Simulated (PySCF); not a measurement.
# Geometry relaxation of C3H3ClF2Ge

System: C3H3ClF2Ge.
Method: PBE0-D3(BJ)/def2-SVP geometry optimisation, gas phase (PySCF 2.14.0).

It belongs to a series of runs on one base structure; here: C-C bond made double.

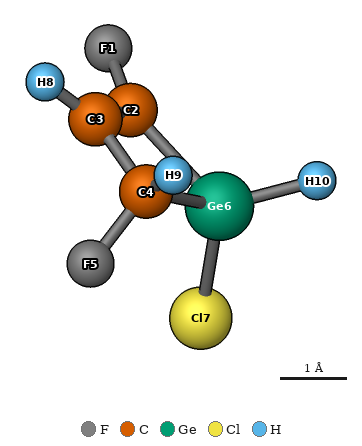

The input geometry (ball-and-stick view, seen at a tilt; atoms are numbered from 1 in the order of the input). Sticks mark near contacts. Bond lengths as drawn: Cl–Ge 2.08 Å, C–C 1.34 to 1.51 Å, C–F 1.35 to 1.41 Å, C–Ge 2.01 to 2.06 Å, C–H 1.05 to 1.06 Å and Ge–H 1.54 Å.

The input
```
{"job": {"xc": "PBE0", "basis": "def2-SVP", "d3": "d3bj", "grid": 1, "shake": 0.01, "kind": "geom"}, "charge": 0, "multiplicity": 1}
F      0.060910    -1.627150     2.058170
C      0.030190    -0.805840     0.983140
C     -0.373910    -1.141780    -0.251240
C     -0.117810     0.060260    -1.128000
F     -1.341640     0.576530    -1.597890
Ge     0.580850     1.067390     0.523210
Cl    -0.573170     2.611550     1.309140
H     -0.744820    -2.071690    -0.589250
H      0.460680    -0.121480    -1.988880
H      2.069150     1.431290     0.660540
```

The first line tells a small driver script what to run in PySCF; the rest is the geometry in Å.

Machine: 1 CPU thread, shared host.

Launched with:
```bash
OMP_NUM_THREADS=1 python <driver script> task.json out
```

The program's output
```
step   0  E = -2851.60772967  max force = 0.048347
step   1  E = -2851.61280690  max force = 0.017694
step   2  E = -2851.61580175  max force = 0.011754
step   3  E = -2851.61688305  max force = 0.005786
step   4  E = -2851.61716255  max force = 0.001973
step   5  E = -2851.61721769  max force = 0.001266
step   6  E = -2851.61724230  max force = 0.001031
step   7  E = -2851.61724893  max force = 0.000964
step   8  E = -2851.61724978  max force = 0.000807
step   9  E = -2851.61725152  max force = 0.000428
optimisation converged
```

Trajectory as extended XYZ (Å, eV, eV/Å), 10 frames, from step=0 to step=9
```
10
Properties=species:S:1:pos:R:3:forces:R:3 step=0 energy=-77596.19871
F     0.0609   -1.6272    2.0582   -0.0779   0.9783  -1.1180
C     0.0302   -0.8058    0.9831    0.2304  -0.2608   1.2378
C    -0.3739   -1.1418   -0.2512    1.0230   1.6336   0.2362
C    -0.1178    0.0603   -1.1280   -2.4861   0.6184   1.6636
F    -1.3416    0.5765   -1.5979    0.7144  -0.0949   0.2324
Ge    0.5808    1.0674    0.5232    0.5639  -2.3112  -0.8605
Cl   -0.5732    2.6115    1.3091   -0.7072   0.8969   0.3836
H    -0.7448   -2.0717   -0.5893   -0.5393  -1.3211  -0.4692
H     0.4607   -0.1215   -1.9889    1.3337  -0.2188  -1.3265
H     2.0692    1.4313    0.6605   -0.0547   0.0796   0.0208
10
Properties=species:S:1:pos:R:3:forces:R:3 step=1 energy=-77596.33687
F     0.7885   -0.7862    2.3219   -0.2211  -0.6768  -0.0331
C     0.3362   -0.4896    1.1282    0.3076   0.9099   0.1374
C    -0.1634   -1.2192    0.1161   -0.2461  -0.7187  -0.1837
C    -0.3733   -0.2712   -1.0245    0.0432  -0.1067  -0.8886
F    -1.6879   -0.1509   -1.3908    0.0222   0.0908   0.0196
Ge    0.4071    1.1595    0.0972   -0.0608   0.4757   0.5858
Cl   -0.8605    2.7909    0.7926    0.1422  -0.3395  -0.2199
H    -0.4148   -2.2892   -0.0027    0.2372   0.2317   0.3870
H     0.2178   -0.5222   -1.9401   -0.2660   0.0201   0.3622
H     1.7993    1.7599   -0.1172    0.0415   0.1134  -0.1665
10
Properties=species:S:1:pos:R:3:forces:R:3 step=2 energy=-77596.41836
F     0.7458   -0.9042    2.2876    0.0481   0.0719   0.2967
C     0.3385   -0.4637    1.1216    0.1313  -0.4423   0.2869
C    -0.1541   -1.2205    0.1250   -0.2496   0.4616  -0.6044
C    -0.3696   -0.2697   -1.0268    0.0121  -0.1389  -0.3042
F    -1.6847   -0.1440   -1.3881    0.0263   0.0977   0.0267
Ge    0.4156    1.1915    0.1062   -0.0694   0.0468   0.1635
Cl   -0.8710    2.8043    0.7677    0.0672  -0.2321  -0.1304
H    -0.3851   -2.2920    0.0603    0.1574   0.0724   0.2420
H     0.2110   -0.5265   -1.9350   -0.0810   0.0180   0.1022
H     1.8026    1.8064   -0.1378   -0.0425   0.0449  -0.0789
10
Properties=species:S:1:pos:R:3:forces:R:3 step=3 energy=-77596.44779
F     0.7397   -0.9316    2.3151   -0.0666   0.0719  -0.1279
C     0.3515   -0.4822    1.1409    0.0257   0.0188  -0.0490
C    -0.1528   -1.2002    0.1184   -0.1262   0.0326  -0.1712
C    -0.3707   -0.2637   -1.0440    0.1059   0.1512   0.2975
F    -1.6851   -0.1100   -1.3953    0.0483   0.0128   0.0621
Ge    0.4241    1.1799    0.1185    0.0526  -0.0807  -0.0040
Cl   -0.8870    2.7686    0.7450   -0.0427  -0.0508  -0.0214
H    -0.3693   -2.2707    0.0875    0.0149  -0.1460   0.0674
H     0.2006   -0.5234   -1.9493    0.0207  -0.0401  -0.0304
H     1.7979    1.8149   -0.1560   -0.0327   0.0303  -0.0231
10
Properties=species:S:1:pos:R:3:forces:R:3 step=4 energy=-77596.45539
F     0.7316   -0.9327    2.3119   -0.0147   0.0222  -0.0456
C     0.3545   -0.4873    1.1346   -0.0020   0.0050   0.0044
C    -0.1564   -1.2047    0.1145   -0.0130   0.0044   0.0067
C    -0.3624   -0.2572   -1.0361    0.0672   0.0301   0.0691
F    -1.6759   -0.0858   -1.3777   -0.0653   0.0172  -0.0076
Ge    0.4321    1.1750    0.1194    0.1015  -0.0157   0.0031
Cl   -0.8994    2.7483    0.7309   -0.0532  -0.0119   0.0101
H    -0.3731   -2.2782    0.0964   -0.0064  -0.0358   0.0033
H     0.2016   -0.5188   -1.9456    0.0101  -0.0368  -0.0450
H     1.7964    1.8231   -0.1675   -0.0241   0.0213   0.0016
10
Properties=species:S:1:pos:R:3:forces:R:3 step=5 energy=-77596.45689
F     0.7286   -0.9325    2.3107    0.0142  -0.0022   0.0051
C     0.3589   -0.4889    1.1317   -0.0199   0.0043  -0.0032
C    -0.1580   -1.2056    0.1139    0.0150  -0.0072   0.0456
C    -0.3572   -0.2554   -1.0350    0.0189  -0.0068  -0.0261
F    -1.6725   -0.0721   -1.3708   -0.0223   0.0054  -0.0079
Ge    0.4409    1.1734    0.1196    0.0651  -0.0118  -0.0181
Cl   -0.9088    2.7329    0.7263   -0.0382  -0.0062   0.0185
H    -0.3806   -2.2792    0.1022   -0.0119   0.0157  -0.0165
H     0.1998   -0.5241   -1.9484   -0.0126  -0.0123  -0.0062
H     1.7978    1.8332   -0.1694   -0.0083   0.0212   0.0088
10
Properties=species:S:1:pos:R:3:forces:R:3 step=6 energy=-77596.45756
F     0.7292   -0.9312    2.3102    0.0224  -0.0133   0.0220
C     0.3643   -0.4897    1.1294   -0.0165   0.0081  -0.0051
C    -0.1600   -1.2049    0.1146    0.0254  -0.0103   0.0400
C    -0.3517   -0.2555   -1.0361   -0.0273  -0.0153  -0.0530
F    -1.6682   -0.0612   -1.3674    0.0080  -0.0025  -0.0047
Ge    0.4503    1.1721    0.1180    0.0287  -0.0082  -0.0288
Cl   -0.9187    2.7155    0.7256   -0.0161  -0.0082   0.0167
H    -0.3937   -2.2765    0.1070   -0.0127   0.0281  -0.0177
H     0.1971   -0.5331   -1.9524   -0.0086   0.0051   0.0199
H     1.8003    1.8461   -0.1680   -0.0031   0.0165   0.0107
10
Properties=species:S:1:pos:R:3:forces:R:3 step=7 energy=-77596.45774
F     0.7324   -0.9298    2.3099    0.0172  -0.0105   0.0119
C     0.3691   -0.4894    1.1279   -0.0030   0.0053   0.0004
C    -0.1620   -1.2035    0.1161    0.0169  -0.0049   0.0113
C    -0.3483   -0.2566   -1.0380   -0.0496  -0.0055  -0.0292
F    -1.6647   -0.0555   -1.3679    0.0226  -0.0069  -0.0025
Ge    0.4574    1.1712    0.1150    0.0039  -0.0046  -0.0214
Cl   -0.9255    2.7011    0.7275   -0.0017  -0.0083   0.0103
H    -0.4076   -2.2721    0.1101   -0.0093   0.0157  -0.0067
H     0.1960   -0.5412   -1.9546    0.0043   0.0095   0.0198
H     1.8022    1.8576   -0.1652   -0.0014   0.0103   0.0060
10
Properties=species:S:1:pos:R:3:forces:R:3 step=8 energy=-77596.45776
F     0.7366   -0.9296    2.3092    0.0095  -0.0038  -0.0018
C     0.3721   -0.4892    1.1273    0.0054   0.0010   0.0013
C    -0.1640   -1.2024    0.1176    0.0052   0.0004  -0.0092
C    -0.3475   -0.2576   -1.0393   -0.0415   0.0050   0.0023
F    -1.6626   -0.0544   -1.3711    0.0171  -0.0066  -0.0029
Ge    0.4604    1.1706    0.1127   -0.0019  -0.0012  -0.0075
Cl   -0.9282    2.6938    0.7299    0.0004  -0.0063   0.0060
H    -0.4176   -2.2687    0.1120   -0.0046   0.0014   0.0031
H     0.1973   -0.5451   -1.9541    0.0119   0.0051   0.0084
H     1.8023    1.8643   -0.1633   -0.0016   0.0050   0.0002
10
Properties=species:S:1:pos:R:3:forces:R:3 step=9 energy=-77596.45781
F     0.7397   -0.9302    2.3084    0.0057   0.0002  -0.0088
C     0.3733   -0.4892    1.1271    0.0064  -0.0013   0.0001
C    -0.1655   -1.2018    0.1184   -0.0007   0.0025  -0.0121
C    -0.3481   -0.2580   -1.0395   -0.0220   0.0086   0.0140
F    -1.6619   -0.0554   -1.3744    0.0065  -0.0041  -0.0032
Ge    0.4607    1.1704    0.1119   -0.0001   0.0007   0.0008
Cl   -0.9283    2.6921    0.7314   -0.0029  -0.0044   0.0055
H    -0.4221   -2.2673    0.1132   -0.0023  -0.0046   0.0060
H     0.1996   -0.5455   -1.9523    0.0112   0.0002   0.0002
H     1.8016    1.8666   -0.1633   -0.0020   0.0021  -0.0024
```

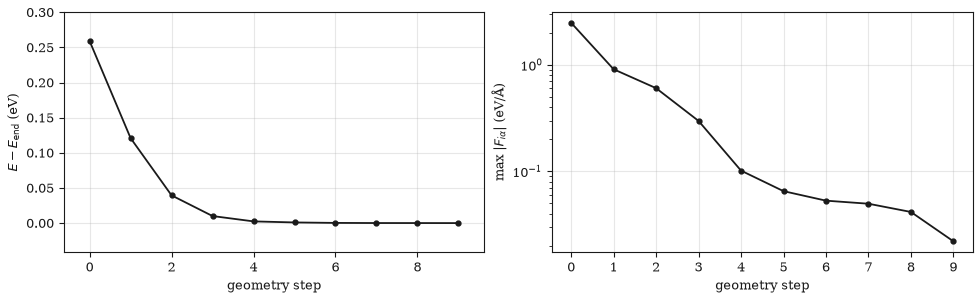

Progress of the relaxation, step by step (steps are counted from 0).

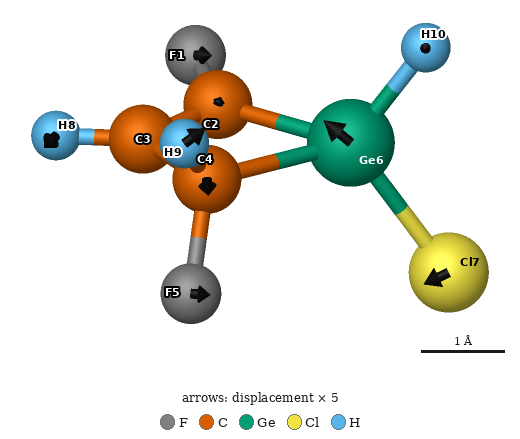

The starting structure with the displacements as black arrows, magnified 5 times (ball-and-stick view, seen at a tilt). The two geometries are laid on each other by the best rigid fit. Over 9 geometry steps the energy falls by 0.259 eV. Largest force component: 2.5 eV/Å at the start, 0.022 eV/Å at the end. The atom that moves furthest after the best rigid fit is Ge6 (0.087 Å). Largest moves by element: Ge 0.087 Å, Cl 0.068 Å, H 0.064 Å, F 0.049 Å, C 0.047 Å. Distances before and after: Ge6–Cl7 2.082 → 2.151 Å, C2–Ge6 2.006 → 1.947 Å, C4–Ge6 2.056 → 2.005 Å, C4–H9 1.053 → 1.103 Å. Among the angles that change: Ge6–C4–H9 123.7° → 117.4°, C4–Ge6–Cl7 118.6° → 114.1°, C4–Ge6–H10 121.1° → 124.9°. (Atoms are counted from 1 in the order of the input.)

Results in brief

- outcome: converged
- total energy: −2851.617252 hartree
- dipole moment: 2.74 D
- point group: C1
- wall time: 70 s
- peak memory: 0.53 GiB

Hardware used: one thread of AMD EPYC 7R43. The machine was shared with other jobs.
